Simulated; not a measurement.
# Ca4Pt3: one candidate of a structure search, part 3 of 3

Aim: relax a trial structure of Ca4Pt3 and see where it ends.

DFT PBE, scalar-relativistic, plane waves, PAW. The steps go on from the part before.

### 4 Full relaxation

The end of the coarse run is made exact in the group found at a tolerance of 0.06 Å and reduced to its primitive cell.

Input file input.yaml:

```yaml
crystal:
  lattice:
    - [5.8032112065, 0.0, 0.0]
    - [0.0, 5.8032112065, 0.0]
    - [0.0, 0.0, 5.8032112065]
  atoms:
    - { symbol: Ca, position: [0.5, 0.5, 0.5] }
    - { symbol: Ca, position: [0.5, 0.0, 0.0] }
    - { symbol: Ca, position: [0.0, 0.5, 0.0] }
    - { symbol: Ca, position: [0.0, 0.0, 0.5] }
    - { symbol: Pt, position: [0.5, 0.5, 0.0] }
    - { symbol: Pt, position: [0.0, 0.5, 0.5] }
    - { symbol: Pt, position: [0.5, 0.0, 0.5] }
basis:
  ecutwfc: 420
kpoints:
  mp_grid: { grid: [8, 8, 8] }
hamiltonian:
  xc: pbe
scf:
  occupations: { method: gaussian, width: 0.1 }
output:
  forces: true
  stress: true
  eigenvalues: true
  write_density: true
  write_potential: true
  elf: true
  volumetric_format: npy
relax:
  adjacent_minimum: "off"
  f_tol: 0.01
  max_steps: 80
  cell: { stress_tol: 0.05 }
```

Command:

```bash
$ dft run input.yaml --threads 1 --pin off --max-ram 2048MiB --backend cpu --events-out ev --progress --plain --runs-dir out
```

Log, cut to the lines that bear on the results:

```text
Warning: RAYON_NUM_THREADS=1 ignored (pool sized by the plan → 1); use --threads N
[...]
Pseudopotentials: kind: paw
Pseudopotential: Ca, paw, valence charge 10, recommended cutoff 420 eV (normal), Ca.paw
Pseudopotential: Pt, paw, valence charge 18, recommended cutoff 420 eV (normal), Pt.paw
Functional definition: PBE
[...]
Crystal: 7 atoms, lattice volume = 195.436 Å³
[...]
    - [0.0, 0.0, 5.8032112065]
  atoms:
    - { symbol: Ca, position: [0.49999999999999994, 0.49999999999999994, 0.49999999999999994] }
    - { symbol: Ca, position: [0.49999999999999994, 0.0, 0.0] }
    - { symbol: Ca, position: [0.0, 0.49999999999999994, 0.0] }
    - { symbol: Ca, position: [0.0, 0.0, 0.49999999999999994] }
    - { symbol: Pt, position: [0.49999999999999994, 0.49999999999999994, 0.0] }
    - { symbol: Pt, position: [0.0, 0.49999999999999994, 0.49999999999999994] }
    - { symbol: Pt, position: [0.49999999999999994, 0.0, 0.49999999999999994] }
```

Run time: 58 s. Hardware: 1 thread of Arm Neoverse V1, shared host; peak memory 0.56 GiB.

Step by step:

| step | energy from step 1 (eV/cell) | largest force component (eV/Å) | pressure (GPa) | volume (Å³) |
| --- | --- | --- | --- | --- |
| 1 | 0.0000 | 0.0000 | -0.03 | 195.44 |
| 2 | 0.0000 | 0.0000 | -0.03 | 195.44 |

Step 1 is the start. Step 2 repeats the geometry before it on a plane-wave basis chosen anew for that cell, so its energy need not be comparable with the rows above.

|  | before | after | change |
| --- | --- | --- | --- |
| a (Å) | 5.803 | 5.803 | 0.0 % |
| b (Å) | 5.803 | 5.803 | 0.0 % |
| c (Å) | 5.803 | 5.803 | 0.0 % |
| volume (Å³/atom) | 27.92 | 27.92 | 0.0 % |
| shortest distance (Å) | 2.902 | 2.902 | 0.0 % |
| space group (0.01 Å) | Pm-3m | Pm-3m | same |

The run keeps the 48 symmetry operations of the start, so it could not have lowered the symmetry.

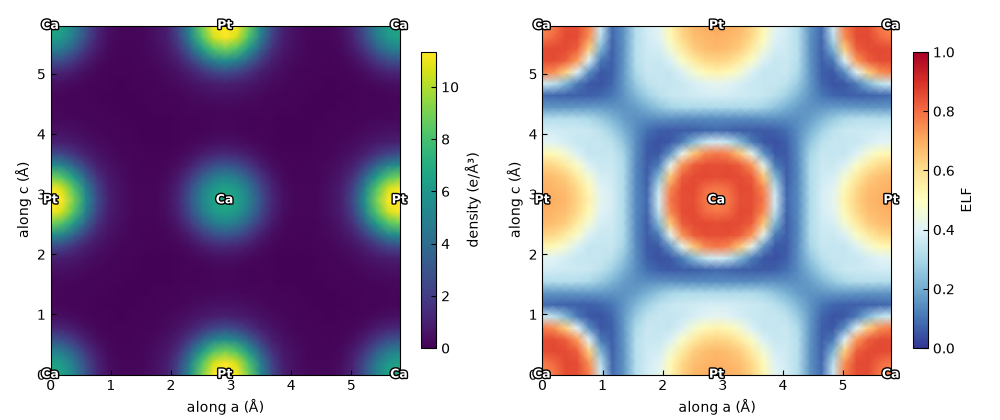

Density (left) and ELF (right) in a lattice plane of the grid's cell (edges 5.80 and 5.80 Å, at 0.500 of the third edge), which holds Ca and Pt. Only atoms in the plane are labelled. Both are smooth fields of the valence electrons: close to the nuclei they are not physical.

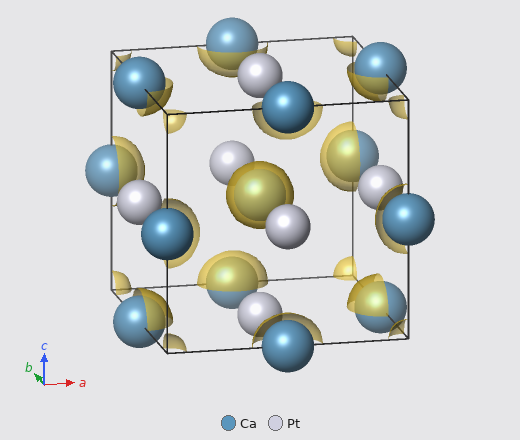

Surface of ELF = 0.75, drawn in one cell.

Outside the cores ELF peaks at 0.81 between the atoms, 2.9 Å from Ca.

### 5 Results

This closing draws on all 3 parts. Changes of volume or cell count from the first structure of part 1.

| quantity | value |
| --- | --- |
| symmetry at the end (tolerance 0.05 Å) | space group Pm-3m (No. 221) |
| conventional cell | a = 5.803 Å, b = 5.803 Å, c = 5.803 Å, α = 90.00°, β = 90.00°, γ = 90.00° |
| volume | 27.92 Å³/atom |
| energy over the elements | -0.65 eV/atom |
| gap on the mesh | none (metal) |

The space group Pm-3m (No. 221) is kept, and the volume per atom grows by 66.9 % from the first guess. A negative formation energy is needed for stability but isn't enough; other structures and compounds were not set against it here. No finished test with a distortion of lower symmetry is shown, so the end may be a saddle point. Spin-orbit coupling is left out for Pt.
